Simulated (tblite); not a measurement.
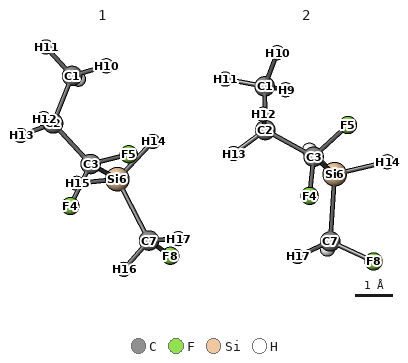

Two geometries of C$_{4}$H$_{9}$F$_{3}$Si, drawn at one scale. One is the start of a relaxation, the other its converged end. Style: ball-and-stick. Shown from a free direction.

All numbers below come from GFN2-xTB geometry optimisation, gas phase in tblite 0.8.0. 

**Which of the two is the end point?**

Structure 1 is the relaxed one. After 227 geometry steps the energy has fallen by 18.1 kcal/mol. H17 moves most after the best rigid fit: 2.44 Å. Largest moves by element: H 2.44 Å, F 1.34 Å, C 0.70 Å, Si 0.46 Å. Some distances before and after: C3–Si6 1.847 → 1.942 Å, C1–H10 1.135 → 1.087 Å, Si6–C7 1.875 → 1.913 Å, C1–H11 1.121 → 1.087 Å. Bond angles that change, for instance: C3–Si6–C7 112.5° → 103.7°, C3–Si6–H15 115.2° → 107.8°, C3–C2–H13 114.4° → 107.5°. Among other motions, groups turn about Si6–C7 by about 90°, C3–Si6 by about 60°, C1–C2 by about 35°. Cost: 2.5 s on 1 thread of Arm Neoverse N1, on a shared host.
